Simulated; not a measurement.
# Calculations on C2H2OTe

## 1. Relaxation

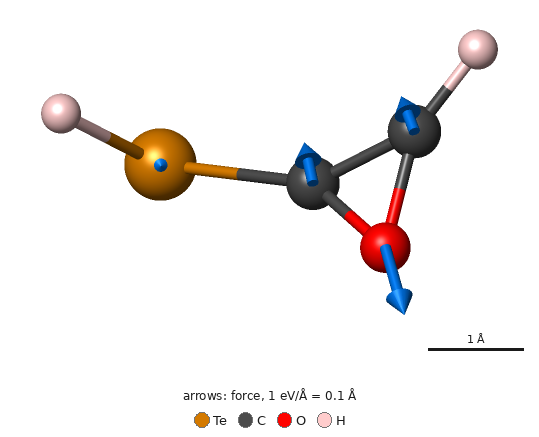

Starting geometry of C₂H₂OTe with the computed forces as blue arrows. A ball-and-stick model, seen at a tilt.

The run was meant to prepare an end point of a later path (torsion) calculation, from a guessed geometry; whether the relaxed structure still is that end point isn't judged here.

The calculation used RKS PBE-D4/def2-SVP.

Input
```yaml
crystal:
  periodic: [false, false, false]
  atoms:
    - { symbol: Te, position_ang: [-1.3851, -0.2802, -1.547] }
    - { symbol: C, position_ang: [-0.3308, -0.0337, 0.2297] }
    - { symbol: C, position_ang: [0.7013, -0.3795, 0.9831] }
    - { symbol: O, position_ang: [-0.0848, 0.5634, 1.4584] }
    - { symbol: H, position_ang: [-0.4892, 1.0186, -2.3075] }
    - { symbol: H, position_ang: [1.6306, -0.9526, 1.1371] }
basis:
  gaussian: { orbitals: def2-SVP }
hamiltonian:
  xc: pbe
  dispersion: d4
relax:
  f_tol: 0.015
  max_steps: 40
output:
  orbitals: {}
```

Command:
```bash
dft run input.yaml --threads 1 --pin off --max-ram 2048MiB --backend cpu --events-out ev --progress --plain --runs-dir out
```

What follows when this structure is relaxed?

It isn't relaxed: the largest force vector, on O4, is 9.05 eV/Å. The final displacements have little in common with the starting forces (cosine between the two patterns 0.21). C2 moves most after the best rigid fit: 0.87 Å. By element the largest moves are C 0.87 Å, O 0.64 Å, H 0.52 Å, Te 0.23 Å. Some distances before and after: C2–O4 1.388 → 2.310 Å, C2–C3 1.324 → 1.431 Å, Te1–C2 2.081 → 1.988 Å, C3–O4 1.316 → 1.240 Å. Bonds break: C2–O4 (1.39 → 2.31 Å). Among the angles between lasting bonds that change: C2–C3–O4 63.4° → 119.6°, C2–C3–H6 150.7° → 116.7°, Te1–C2–C3 148.2° → 123.4°. Among other motions, groups turn about C2–C3 by about 100°, Te1–C2 by about 95°. Over 15 geometry steps the energy falls by 47.0 kcal/mol. Largest force component: 6.7 eV/Å at the start, 0.01 eV/Å at the end. The run took 36 s on 1 thread of Arm Neoverse V1, on a shared host, peak memory 0.14 GiB.

## 2. Relaxation

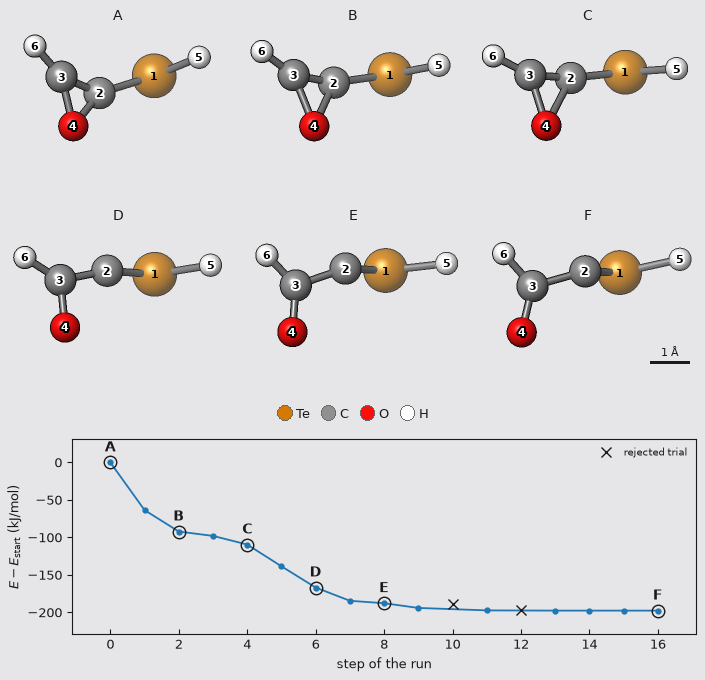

Frames of a relaxation of C₂H₂OTe, marked on the history of the run. A ball-and-stick model, seen at a tilt.

The run was meant to prepare an end point of a later path (torsion) calculation, from a guessed geometry; whether the relaxed structure still is that end point isn't judged here.

The calculation used an electronic-structure code, RKS PBE-D4/def2-SVP. (no spin polarisation; force threshold 0.015 eV/Å; at most 40 steps)

**Describe the path.**

The atom that moves furthest after the best rigid fit is C2 (0.86 Å). Largest moves by element: C 0.86 Å, O 0.58 Å, H 0.52 Å, Te 0.25 Å. Some distances before and after: C2–O4 1.388 → 2.309 Å, C2–C3 1.324 → 1.431 Å, Te1–C2 2.081 → 1.989 Å, C3–O4 1.316 → 1.240 Å. Bonds break: C2–O4 (1.39 → 2.31 Å). Among the angles between lasting bonds that change: C2–C3–O4 63.4° → 119.5°, C2–C3–H6 150.7° → 116.8°, Te1–C2–C3 148.2° → 123.4°. Among other motions, groups turn about C2–C3 by about 100°, Te1–C2 by about 100°. Over 14 accepted moves (16 points after the start) the energy falls by 197.6 kJ/mol. The largest force component goes from 7.4 to 0.0085 eV/Å. The line search rejected the trial steps at points 10, 12 of the run, counted from 0. From step 0 to 2: C2 moves most (0.27 Å), energy −92.1 kJ/mol. From step 2 to 4: H6 moves most (0.17 Å), energy −17.3 kJ/mol. From step 4 to 6: C and O atoms move most (0.28 Å), energy −57.3 kJ/mol. From step 6 to 8: H6 moves most (0.29 Å), energy −20.9 kJ/mol. From step 8 to 16: C2 moves most (0.16 Å), energy −9.87 kJ/mol.

```tsv
step	E − E(0), kJ/mol	largest force component, eV/Å	note
0	0.00	7.3984	
1	-63.57	3.4211	
2	-92.14	0.9240	
3	-97.94	1.2174	
4	-109.46	1.3847	
5	-138.48	0.8687	
6	-166.80	0.9026	
7	-184.46	1.2561	
8	-187.70	1.3737	
9	-193.98	0.9243	
10	-188.90	1.3907	rejected
11	-197.26	0.1365	
12	-196.89	0.2933	rejected
13	-197.54	0.0385	
14	-197.55	0.0302	
15	-197.56	0.0346	
16	-197.57	0.0085
```

## 3. Path

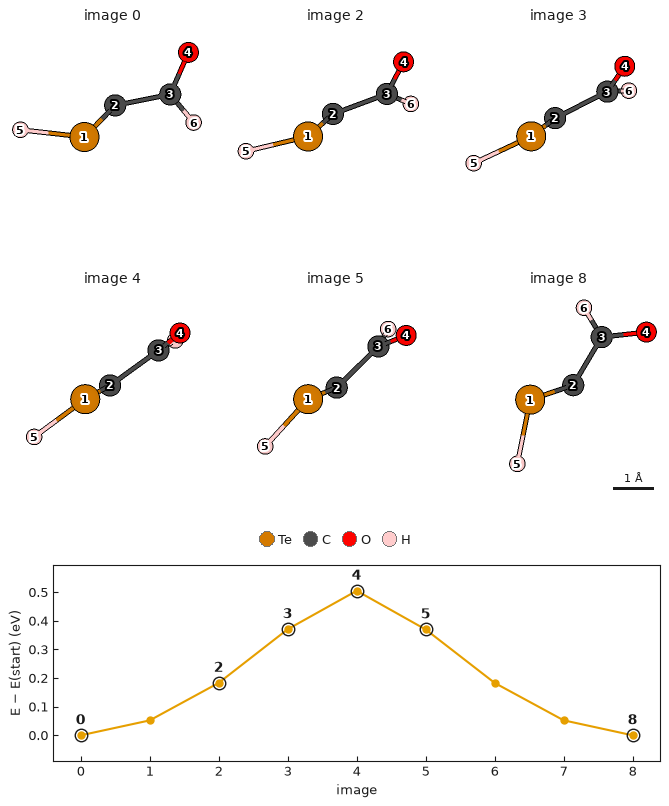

A search for the minimum-energy path of C$_{2}$H$_{2}$OTe by the nudged elastic band. Images are numbered from 0 (start) to 8 (end). The picture is a ball-and-stick view, seen from a free direction.

Level of theory: RKS PBE-D4/def2-SVP. Set-up: 7 movable images; climbing image; force threshold 0.03 eV/Å; iteration limit 60; starting path by image-dependent pair potential.

Q: Read off the barrier and say what moves.

A: The motion is a rotation about the Te1–C2 bond by about 15°, with a turn of about 160° about C2–C3. No bond forms or breaks between the ends. Among the angles between lasting bonds that change up to the highest image: Te1–C2–C3 123.4° → 106.6°, C2–C3–O4 119.6° → 128.7°. The barrier is about 0.51 eV in both directions, with image 4 at the top; the ends have the same energy. The band converged in 13 iterations, with a climbing image at the top. At the top, the vibrational analysis gives one imaginary mode (367i cm⁻¹), as a transition state must have.
